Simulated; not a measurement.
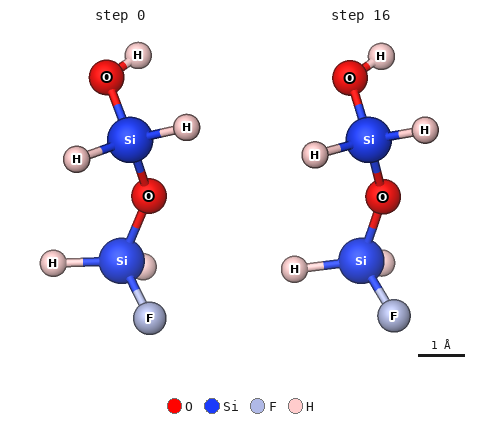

The structure of Si$_{2}$H$_{5}$O$_{2}$F before (left) and after (right) a relaxation, at one scale.

A ball-and-stick model, seen from a free direction.

The start comes from PBE-D4/def2-SVP.

Level of theory: RKS PBE0-D4/def2-TZVP. Settings: force threshold 0.005 eV/Å; at most 150 steps.

Question: Summarise the run.

Answer: The energy falls by 2.74 kcal/mol in 16 geometry steps. The largest force component goes from 1 to 0.0024 eV/Å. The forces were under the threshold at step 8 (counted from 0), but the run went on from there. The largest moves after the best rigid fit, 0.14 Å, are those of O and H atoms. By element the largest moves are O 0.14 Å, H 0.14 Å, F 0.13 Å, Si 0.03 Å. Some distances before and after: O–Si 1.680 → 1.636 Å, O–Si 1.659 → 1.618 Å, F–Si 1.634 → 1.593 Å, H–Si 1.500 → 1.480 Å. Bond angles that change, for instance: Si–O–Si 140.8° → 148.5°, Si–O–H 115.5° → 118.5°. The run took about 3 core-minutes on a shared host.

Hardware: 4 threads of Arm Neoverse V1. The machine was shared, and the program was a development build.
